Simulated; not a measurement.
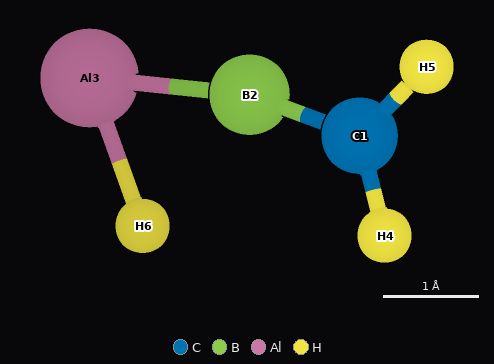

Figure 1. The starting structure (ball-and-stick view, seen at a tilt; atoms are numbered from 1 in the order of the input). Sticks mark near contacts. Bond lengths as drawn: Al–B 1.97 Å, Al–H 1.68 Å, B–C 1.41 Å and C–H 1.09 to 1.10 Å.

Molecular dynamics of CH3AlB (part 1 of 4)

The run: molecular dynamics of CH3AlB, multiplicity 2. Method and program: UKS B3LYP-D4/def2-SVP.

It belongs to a series of runs on one base structure; here: dynamics from the highest image of the converged band. Figures and captions count atoms from 1; the log counts them from 0 in places.

Input file
```yaml
crystal:
  periodic: [false, false, false]
  atoms:
    - { symbol: C, position_ang: [0.438347, -0.102815, -0.92922] }
    - { symbol: B, position_ang: [-0.175628, 0.503451, 0.191419] }
    - { symbol: Al, position_ang: [-1.029263, 0.944388, 1.907939] }
    - { symbol: H, position_ang: [0.658186, -1.172279, -0.997862] }
    - { symbol: H, position_ang: [0.727932, 0.493475, -1.80231] }
    - { symbol: H, position_ang: [-0.619576, -0.66621, 1.630035] }
magnetization:
  spin_polarized: true
  initial_magnetization: 1
basis:
  gaussian: { orbitals: def2-SVP }
hamiltonian:
  xc: b3lyp
  dispersion: d4
md:
  timestep: 0.5
  n_steps: 200
  ensemble: nve
  temperature: 100.0
  initial_velocities: maxwell_boltzmann
  seed: 10233
```

Run on 1 thread of Arm Neoverse N1, 24 GiB of memory available, shared host.

Launch command:
```bash
dft run input.yaml --threads 1 --pin off --max-ram 2048MiB --backend cpu --events-out ev --progress --plain --runs-dir out
```

What the program printed
```
Engine: dft, aarch64-unknown-linux-gnu
Functional definition: B3LYP
  parameter a0 = 0.2
  parameter ax = 0.72
  parameter ac = 0.81
  exchange = (1 - a0 - ax)*slater_x + ax*b88_x + a0*exact_x
  correlation = (1 - ac)*vwn_rpa_c + ac*lyp_c
666 factors; integrals over basis functions are off by at most 4.2e-4 eV
mean field evaluation 1: about -8342.7135 eV, gradient 3.8e1 eV
mean field evaluation 2: about -8272.1351 eV, gradient 8.5e1 eV
mean field evaluation 4: about -8351.9776 eV, gradient 7.1e0 eV
mean field evaluation 8: about -8352.3589 eV, gradient 2.4e-1 eV
mean field evaluation 16: about -8352.3601 eV, gradient 1.7e-3 eV
mean field evaluation 32: about -8352.3414 eV, gradient 5.8e-1 eV
mean field -8352.36005925 eV, -306.9435707446 hartree, gradient 5.7e-5 eV, S^2 0.757462; 4 other end points of the search recorded, 0 dependent functions left out
the calculation of the forces begins
reference -8352.36027512 eV, -306.9435786774 hartree; 14, 13 occupied and 47, 48 virtual orbitals, 666 factors
md step     0: t =     0.00 fs  T =   100.0 K  F+E_penalty+E_count = -8352.53867108 eV  E_kin = 0.051704 eV  conserved = -8352.48696708 eV  (61 SCF iters)
these checks for a lower state are left out or cut short: starts, cluster_reference, orbital_swaps, neighbouring_geometries, increment
666 factors; integrals over basis functions are off by at most 4.3e-4 eV
mean field -8352.35965190 eV, -306.9435557745 hartree, gradient 1.1e-5 eV, S^2 0.757582; 0 other end points of the search recorded, 0 dependent functions left out
the calculation of the forces begins
reference -8352.35986765 eV, -306.9435637034 hartree; 14, 13 occupied and 47, 48 virtual orbitals, 666 factors
md step     1: t =     0.50 fs  T =    99.3 K  F+E_penalty+E_count = -8352.53830506 eV  E_kin = 0.051347 eV  conserved = -8352.48695846 eV  (35 SCF iters)
[... from here on the SCF iterations and repeated set-up lines of each step are left out, up to the last step ...]
md step     2: t =     1.00 fs  T =    97.5 K  F+E_penalty+E_count = -8352.53734340 eV  E_kin = 0.050410 eV  conserved = -8352.48693313 eV  (35 SCF iters)
md step     3: t =     1.50 fs  T =    95.3 K  F+E_penalty+E_count = -8352.53618549 eV  E_kin = 0.049286 eV  conserved = -8352.48689916 eV  (35 SCF iters)
md step     4: t =     2.00 fs  T =    93.8 K  F+E_penalty+E_count = -8352.53536259 eV  E_kin = 0.048494 eV  conserved = -8352.48686826 eV  (35 SCF iters)
md step     5: t =     2.50 fs  T =    93.8 K  F+E_penalty+E_count = -8352.53535592 eV  E_kin = 0.048505 eV  conserved = -8352.48685107 eV  (34 SCF iters)
md step     6: t =     3.00 fs  T =    95.9 K  F+E_penalty+E_count = -8352.53643223 eV  E_kin = 0.049580 eV  conserved = -8352.48685255 eV  (33 SCF iters)
md step     7: t =     3.50 fs  T =   100.0 K  F+E_penalty+E_count = -8352.53856743 eV  E_kin = 0.051698 eV  conserved = -8352.48686968 eV  (34 SCF iters)
md step     8: t =     4.00 fs  T =   105.6 K  F+E_penalty+E_count = -8352.54149309 eV  E_kin = 0.054600 eV  conserved = -8352.48689283 eV  (34 SCF iters)
md step     9: t =     4.50 fs  T =   112.1 K  F+E_penalty+E_count = -8352.54484590 eV  E_kin = 0.057936 eV  conserved = -8352.48690983 eV  (34 SCF iters)
md step    10: t =     5.00 fs  T =   118.8 K  F+E_penalty+E_count = -8352.54835676 eV  E_kin = 0.061446 eV  conserved = -8352.48691089 eV  (34 SCF iters)
md step    11: t =     5.50 fs  T =   125.9 K  F+E_penalty+E_count = -8352.55200495 eV  E_kin = 0.065113 eV  conserved = -8352.48689187 eV  (34 SCF iters)
md step    12: t =     6.00 fs  T =   133.9 K  F+E_penalty+E_count = -8352.55608496 eV  E_kin = 0.069230 eV  conserved = -8352.48685506 eV  (34 SCF iters)
md step    13: t =     6.50 fs  T =   143.8 K  F+E_penalty+E_count = -8352.56117242 eV  E_kin = 0.074365 eV  conserved = -8352.48680752 eV  (34 SCF iters, 3 dispersion substeps)
md step    14: t =     7.00 fs  T =   157.2 K  F+E_penalty+E_count = -8352.56801278 eV  E_kin = 0.081254 eV  conserved = -8352.48675909 eV  (36 SCF iters, 3 dispersion substeps)
md step    15: t =     7.50 fs  T =   175.3 K  F+E_penalty+E_count = -8352.57737437 eV  E_kin = 0.090656 eV  conserved = -8352.48671797 eV  (36 SCF iters, 3 dispersion substeps)
md step    16: t =     8.00 fs  T =   199.7 K  F+E_penalty+E_count = -8352.58991838 eV  E_kin = 0.103229 eV  conserved = -8352.48668912 eV  (37 SCF iters, 3 dispersion substeps)
md step    17: t =     8.50 fs  T =   231.0 K  F+E_penalty+E_count = -8352.60612188 eV  E_kin = 0.119449 eV  conserved = -8352.48667297 eV  (36 SCF iters, 3 dispersion substeps)
md step    18: t =     9.00 fs  T =   270.0 K  F+E_penalty+E_count = -8352.62627414 eV  E_kin = 0.139608 eV  conserved = -8352.48666616 eV  (36 SCF iters, 3 dispersion substeps)
md step    19: t =     9.50 fs  T =   316.9 K  F+E_penalty+E_count = -8352.65053853 eV  E_kin = 0.163876 eV  conserved = -8352.48666297 eV  (36 SCF iters, 3 dispersion substeps)
md step    20: t =    10.00 fs  T =   372.1 K  F+E_penalty+E_count = -8352.67904927 eV  E_kin = 0.192390 eV  conserved = -8352.48665911 eV  (36 SCF iters, 3 dispersion substeps)
md step    21: t =    10.50 fs  T =   435.8 K  F+E_penalty+E_count = -8352.71198444 eV  E_kin = 0.225329 eV  conserved = -8352.48665588 eV  (36 SCF iters, 3 dispersion substeps)
md step    22: t =    11.00 fs  T =   508.4 K  F+E_penalty+E_count = -8352.74953468 eV  E_kin = 0.262870 eV  conserved = -8352.48666472 eV  (36 SCF iters, 3 dispersion substeps)
md step    23: t =    11.50 fs  T =   589.8 K  F+E_penalty+E_count = -8352.79165219 eV  E_kin = 0.304940 eV  conserved = -8352.48671180 eV  (42 SCF iters, 3 dispersion substeps)
md step    24: t =    12.00 fs  T =   678.0 K  F+E_penalty+E_count = -8352.83740257 eV  E_kin = 0.350563 eV  conserved = -8352.48683944 eV  (42 SCF iters, 3 dispersion substeps)
md step    25: t =    12.50 fs  T =   767.9 K  F+E_penalty+E_count = -8352.88409343 eV  E_kin = 0.397023 eV  conserved = -8352.48707036 eV  (42 SCF iters, 3 dispersion substeps)
md step    26: t =    13.00 fs  T =   854.2 K  F+E_penalty+E_count = -8352.92900441 eV  E_kin = 0.441642 eV  conserved = -8352.48736270 eV  (42 SCF iters, 3 dispersion substeps)
md step    27: t =    13.50 fs  T =   936.2 K  F+E_penalty+E_count = -8352.97188203 eV  E_kin = 0.484040 eV  conserved = -8352.48784199 eV  (42 SCF iters, 3 dispersion substeps)
md step    28: t =    14.00 fs  T =  1003.8 K  F+E_penalty+E_count = -8353.00754122 eV  E_kin = 0.519018 eV  conserved = -8352.48852274 eV  (41 SCF iters, 3 dispersion substeps)
md step    29: t =    14.50 fs  T =  1037.8 K  F+E_penalty+E_count = -8353.02588353 eV  E_kin = 0.536597 eV  conserved = -8352.48928651 eV  (41 SCF iters, 3 dispersion substeps)
md step    30: t =    15.00 fs  T =  1018.8 K  F+E_penalty+E_count = -8353.01672642 eV  E_kin = 0.526784 eV  conserved = -8352.48994254 eV  (41 SCF iters, 3 dispersion substeps)
md step    31: t =    15.50 fs  T =   933.4 K  F+E_penalty+E_count = -8352.97275676 eV  E_kin = 0.482584 eV  conserved = -8352.49017238 eV  (41 SCF iters, 3 dispersion substeps)
md step    32: t =    16.00 fs  T =   781.9 K  F+E_penalty+E_count = -8352.89386755 eV  E_kin = 0.404254 eV  conserved = -8352.48961366 eV  (74 SCF iters, 3 dispersion substeps)
md step    33: t =    16.50 fs  T =   587.8 K  F+E_penalty+E_count = -8352.79201339 eV  E_kin = 0.303895 eV  conserved = -8352.48811814 eV  (40 SCF iters, 3 dispersion substeps)
md step    34: t =    17.00 fs  T =   399.4 K  F+E_penalty+E_count = -8352.69259402 eV  E_kin = 0.206503 eV  conserved = -8352.48609101 eV  (39 SCF iters, 3 dispersion substeps)
md step    35: t =    17.50 fs  T =   276.9 K  F+E_penalty+E_count = -8352.62771450 eV  E_kin = 0.143192 eV  conserved = -8352.48452262 eV  (38 SCF iters, 3 dispersion substeps)
md step    36: t =    18.00 fs  T =   265.2 K  F+E_penalty+E_count = -8352.62146010 eV  E_kin = 0.137096 eV  conserved = -8352.48436450 eV  (35 SCF iters, 3 dispersion substeps)
md step    37: t =    18.50 fs  T =   368.5 K  F+E_penalty+E_count = -8352.67624372 eV  E_kin = 0.190548 eV  conserved = -8352.48569540 eV  (35 SCF iters, 3 dispersion substeps)
md step    38: t =    19.00 fs  T =   549.3 K  F+E_penalty+E_count = -8352.77164542 eV  E_kin = 0.283987 eV  conserved = -8352.48765810 eV  (40 SCF iters, 3 dispersion substeps)
md step    39: t =    19.50 fs  T =   749.3 K  F+E_penalty+E_count = -8352.87665118 eV  E_kin = 0.387411 eV  conserved = -8352.48923996 eV  (39 SCF iters, 3 dispersion substeps)
md step    40: t =    20.00 fs  T =   918.1 K  F+E_penalty+E_count = -8352.96467169 eV  E_kin = 0.474715 eV  conserved = -8352.48995692 eV  (40 SCF iters, 3 dispersion substeps)
md step    41: t =    20.50 fs  T =  1028.2 K  F+E_penalty+E_count = -8353.02150221 eV  E_kin = 0.531613 eV  conserved = -8352.48988947 eV  (40 SCF iters, 3 dispersion substeps)
md step    42: t =    21.00 fs  T =  1074.7 K  F+E_penalty+E_count = -8353.04503173 eV  E_kin = 0.555668 eV  conserved = -8352.48936372 eV  (40 SCF iters, 3 dispersion substeps)
md step    43: t =    21.50 fs  T =  1068.1 K  F+E_penalty+E_count = -8353.04093847 eV  E_kin = 0.552253 eV  conserved = -8352.48868590 eV  (41 SCF iters, 3 dispersion substeps)
md step    44: t =    22.00 fs  T =  1025.8 K  F+E_penalty+E_count = -8353.01840583 eV  E_kin = 0.530358 eV  conserved = -8352.48804750 eV  (39 SCF iters, 3 dispersion substeps)
md step    45: t =    22.50 fs  T =   966.6 K  F+E_penalty+E_count = -8352.98730449 eV  E_kin = 0.499750 eV  conserved = -8352.48755467 eV  (39 SCF iters, 3 dispersion substeps)
md step    46: t =    23.00 fs  T =   904.9 K  F+E_penalty+E_count = -8352.95511000 eV  E_kin = 0.467871 eV  conserved = -8352.48723884 eV  (39 SCF iters, 3 dispersion substeps)
md step    47: t =    23.50 fs  T =   846.1 K  F+E_penalty+E_count = -8352.92446528 eV  E_kin = 0.437454 eV  conserved = -8352.48701123 eV  (39 SCF iters, 3 dispersion substeps)
md step    48: t =    24.00 fs  T =   793.5 K  F+E_penalty+E_count = -8352.89716957 eV  E_kin = 0.410284 eV  conserved = -8352.48688541 eV  (37 SCF iters, 3 dispersion substeps)
md step    49: t =    24.50 fs  T =   750.5 K  F+E_penalty+E_count = -8352.87489939 eV  E_kin = 0.388058 eV  conserved = -8352.48684147 eV  (34 SCF iters, 3 dispersion substeps)
md step    50: t =    25.00 fs  T =   718.0 K  F+E_penalty+E_count = -8352.85802462 eV  E_kin = 0.371212 eV  conserved = -8352.48681293 eV  (34 SCF iters, 3 dispersion substeps)
md step    51: t =    25.50 fs  T =   696.6 K  F+E_penalty+E_count = -8352.84698599 eV  E_kin = 0.360191 eV  conserved = -8352.48679519 eV  (33 SCF iters, 3 dispersion substeps)
md step    52: t =    26.00 fs  T =   687.6 K  F+E_penalty+E_count = -8352.84232053 eV  E_kin = 0.355531 eV  conserved = -8352.48678969 eV  (34 SCF iters, 3 dispersion substeps)
md step    53: t =    26.50 fs  T =   691.4 K  F+E_penalty+E_count = -8352.84428424 eV  E_kin = 0.357493 eV  conserved = -8352.48679121 eV  (35 SCF iters, 3 dispersion substeps)
md step    54: t =    27.00 fs  T =   708.0 K  F+E_penalty+E_count = -8352.85284125 eV  E_kin = 0.366043 eV  conserved = -8352.48679833 eV  (34 SCF iters, 3 dispersion substeps)
md step    55: t =    27.50 fs  T =   736.7 K  F+E_penalty+E_count = -8352.86773670 eV  E_kin = 0.380925 eV  conserved = -8352.48681149 eV  (35 SCF iters, 3 dispersion substeps)
md step    56: t =    28.00 fs  T =   777.1 K  F+E_penalty+E_count = -8352.88863349 eV  E_kin = 0.401808 eV  conserved = -8352.48682580 eV  (36 SCF iters, 3 dispersion substeps)
md step    57: t =    28.50 fs  T =   829.0 K  F+E_penalty+E_count = -8352.91545264 eV  E_kin = 0.428616 eV  conserved = -8352.48683678 eV  (40 SCF iters, 3 dispersion substeps)
md step    58: t =    29.00 fs  T =   893.0 K  F+E_penalty+E_count = -8352.94856071 eV  E_kin = 0.461695 eV  conserved = -8352.48686608 eV  (38 SCF iters, 3 dispersion substeps)
md step    59: t =    29.50 fs  T =   969.1 K  F+E_penalty+E_count = -8352.98799315 eV  E_kin = 0.501045 eV  conserved = -8352.48694791 eV  (40 SCF iters, 3 dispersion substeps)
md step    60: t =    30.00 fs  T =  1054.6 K  F+E_penalty+E_count = -8353.03238351 eV  E_kin = 0.545295 eV  conserved = -8352.48708850 eV  (39 SCF iters, 3 dispersion substeps)
md step    61: t =    30.50 fs  T =  1144.2 K  F+E_penalty+E_count = -8353.07888889 eV  E_kin = 0.591609 eV  conserved = -8352.48728006 eV  (41 SCF iters, 3 dispersion substeps)
md step    62: t =    31.00 fs  T =  1231.2 K  F+E_penalty+E_count = -8353.12408067 eV  E_kin = 0.636589 eV  conserved = -8352.48749155 eV  (41 SCF iters, 3 dispersion substeps)
md step    63: t =    31.50 fs  T =  1312.2 K  F+E_penalty+E_count = -8353.16618272 eV  E_kin = 0.678461 eV  conserved = -8352.48772156 eV  (40 SCF iters, 3 dispersion substeps)
md step    64: t =    32.00 fs  T =  1384.8 K  F+E_penalty+E_count = -8353.20406907 eV  E_kin = 0.716005 eV  conserved = -8352.48806370 eV  (40 SCF iters, 3 dispersion substeps)
md step    65: t =    32.50 fs  T =  1439.9 K  F+E_penalty+E_count = -8353.23301223 eV  E_kin = 0.744489 eV  conserved = -8352.48852297 eV  (41 SCF iters, 3 dispersion substeps)
md step    66: t =    33.00 fs  T =  1464.0 K  F+E_penalty+E_count = -8353.24597546 eV  E_kin = 0.756937 eV  conserved = -8352.48903796 eV  (41 SCF iters, 3 dispersion substeps)
md step    67: t =    33.50 fs  T =  1443.9 K  F+E_penalty+E_count = -8353.23602651 eV  E_kin = 0.746547 eV  conserved = -8352.48947922 eV  (40 SCF iters, 3 dispersion substeps)
md step    68: t =    34.00 fs  T =  1370.8 K  F+E_penalty+E_count = -8353.19834651 eV  E_kin = 0.708738 eV  conserved = -8352.48960899 eV  (40 SCF iters, 3 dispersion substeps)
md step    69: t =    34.50 fs  T =  1246.4 K  F+E_penalty+E_count = -8353.13355769 eV  E_kin = 0.644422 eV  conserved = -8352.48913556 eV  (38 SCF iters, 3 dispersion substeps)
md step    70: t =    35.00 fs  T =  1090.4 K  F+E_penalty+E_count = -8353.05167201 eV  E_kin = 0.563759 eV  conserved = -8352.48791323 eV  (39 SCF iters, 3 dispersion substeps)
md step    71: t =    35.50 fs  T =   942.6 K  F+E_penalty+E_count = -8352.97357805 eV  E_kin = 0.487348 eV  conserved = -8352.48622999 eV  (43 SCF iters, 3 dispersion substeps)
md step    72: t =    36.00 fs  T =   853.4 K  F+E_penalty+E_count = -8352.92609394 eV  E_kin = 0.441219 eV  conserved = -8352.48487525 eV  (38 SCF iters, 3 dispersion substeps)
md step    73: t =    36.50 fs  T =   861.5 K  F+E_penalty+E_count = -8352.93010580 eV  E_kin = 0.445429 eV  conserved = -8352.48467663 eV  (39 SCF iters, 3 dispersion substeps)
md step    74: t =    37.00 fs  T =   972.5 K  F+E_penalty+E_count = -8352.98863069 eV  E_kin = 0.502839 eV  conserved = -8352.48579171 eV  (40 SCF iters, 3 dispersion substeps)
md step    75: t =    37.50 fs  T =  1154.7 K  F+E_penalty+E_count = -8353.08458523 eV  E_kin = 0.597029 eV  conserved = -8352.48755650 eV  (39 SCF iters, 3 dispersion substeps)
md step    76: t =    38.00 fs  T =  1356.3 K  F+E_penalty+E_count = -8353.19032808 eV  E_kin = 0.701247 eV  conserved = -8352.48908148 eV  (38 SCF iters, 3 dispersion substeps)
md step    77: t =    38.50 fs  T =  1529.8 K  F+E_penalty+E_count = -8353.28083624 eV  E_kin = 0.790961 eV  conserved = -8352.48987498 eV  (38 SCF iters, 3 dispersion substeps)
md step    78: t =    39.00 fs  T =  1647.1 K  F+E_penalty+E_count = -8353.34158577 eV  E_kin = 0.851637 eV  conserved = -8352.48994847 eV  (38 SCF iters, 3 dispersion substeps)
md step    79: t =    39.50 fs  T =  1701.0 K  F+E_penalty+E_count = -8353.36907219 eV  E_kin = 0.879504 eV  conserved = -8352.48956805 eV  (38 SCF iters, 3 dispersion substeps)
md step    80: t =    40.00 fs  T =  1698.4 K  F+E_penalty+E_count = -8353.36714774 eV  E_kin = 0.878138 eV  conserved = -8352.48900969 eV  (38 SCF iters, 3 dispersion substeps)
md step    81: t =    40.50 fs  T =  1652.7 K  F+E_penalty+E_count = -8353.34294111 eV  E_kin = 0.854492 eV  conserved = -8352.48844869 eV  (37 SCF iters, 3 dispersion substeps)
md step    82: t =    41.00 fs  T =  1578.9 K  F+E_penalty+E_count = -8353.30433398 eV  E_kin = 0.816362 eV  conserved = -8352.48797209 eV  (37 SCF iters, 3 dispersion substeps)
md step    83: t =    41.50 fs  T =  1489.9 K  F+E_penalty+E_count = -8353.25791859 eV  E_kin = 0.770323 eV  conserved = -8352.48759535 eV  (37 SCF iters, 3 dispersion substeps)
md step    84: t =    42.00 fs  T =  1393.5 K  F+E_penalty+E_count = -8353.20773036 eV  E_kin = 0.720485 eV  conserved = -8352.48724567 eV  (37 SCF iters, 3 dispersion substeps)
md step    85: t =    42.50 fs  T =  1298.6 K  F+E_penalty+E_count = -8353.15835482 eV  E_kin = 0.671421 eV  conserved = -8352.48693404 eV  (37 SCF iters, 3 dispersion substeps)
md step    86: t =    43.00 fs  T =  1216.1 K  F+E_penalty+E_count = -8353.11550300 eV  E_kin = 0.628772 eV  conserved = -8352.48673057 eV  (36 SCF iters, 3 dispersion substeps)
md step    87: t =    43.50 fs  T =  1152.5 K  F+E_penalty+E_count = -8353.08250498 eV  E_kin = 0.595889 eV  conserved = -8352.48661640 eV  (38 SCF iters, 3 dispersion substeps)
md step    88: t =    44.00 fs  T =  1109.7 K  F+E_penalty+E_count = -8353.06027545 eV  E_kin = 0.573743 eV  conserved = -8352.48653235 eV  (38 SCF iters, 3 dispersion substeps)
md step    89: t =    44.50 fs  T =  1089.3 K  F+E_penalty+E_count = -8353.04970317 eV  E_kin = 0.563212 eV  conserved = -8352.48649139 eV  (38 SCF iters, 3 dispersion substeps)
md step    90: t =    45.00 fs  T =  1092.8 K  F+E_penalty+E_count = -8353.05154681 eV  E_kin = 0.565035 eV  conserved = -8352.48651160 eV  (37 SCF iters, 3 dispersion substeps)
md step    91: t =    45.50 fs  T =  1119.8 K  F+E_penalty+E_count = -8353.06555868 eV  E_kin = 0.578969 eV  conserved = -8352.48658932 eV  (38 SCF iters, 3 dispersion substeps)
md step    92: t =    46.00 fs  T =  1167.5 K  F+E_penalty+E_count = -8353.09035925 eV  E_kin = 0.603648 eV  conserved = -8352.48671143 eV  (38 SCF iters, 3 dispersion substeps)
md step    93: t =    46.50 fs  T =  1232.0 K  F+E_penalty+E_count = -8353.12385263 eV  E_kin = 0.636989 eV  conserved = -8352.48686339 eV  (38 SCF iters, 3 dispersion substeps)
md step    94: t =    47.00 fs  T =  1309.0 K  F+E_penalty+E_count = -8353.16385060 eV  E_kin = 0.676788 eV  conserved = -8352.48706309 eV  (65 SCF iters, 3 dispersion substeps)
md step    95: t =    47.50 fs  T =  1393.4 K  F+E_penalty+E_count = -8353.20782205 eV  E_kin = 0.720467 eV  conserved = -8352.48735461 eV  (39 SCF iters, 3 dispersion substeps)
md step    96: t =    48.00 fs  T =  1479.1 K  F+E_penalty+E_count = -8353.25248962 eV  E_kin = 0.764731 eV  conserved = -8352.48775863 eV  (40 SCF iters, 3 dispersion substeps)
md step    97: t =    48.50 fs  T =  1557.1 K  F+E_penalty+E_count = -8353.29342747 eV  E_kin = 0.805087 eV  conserved = -8352.48834031 eV  (40 SCF iters, 3 dispersion substeps)
md step    98: t =    49.00 fs  T =  1612.1 K  F+E_penalty+E_count = -8353.32259669 eV  E_kin = 0.833508 eV  conserved = -8352.48908909 eV  (41 SCF iters, 3 dispersion substeps)
md step    99: t =    49.50 fs  T =  1623.0 K  F+E_penalty+E_count = -8353.32900972 eV  E_kin = 0.839162 eV  conserved = -8352.48984745 eV  (42 SCF iters, 3 dispersion substeps)
md step   100: t =    50.00 fs  T =  1570.7 K  F+E_penalty+E_count = -8353.30244185 eV  E_kin = 0.812126 eV  conserved = -8352.49031546 eV  (42 SCF iters, 3 dispersion substeps)
```

The B3LYP-D4/def2-SVP dynamics run behind this (6 atoms in its input) took 14 min of wall time on one thread of Arm Neoverse N1. The machine was shared, so the time is rough. The program was a development build.
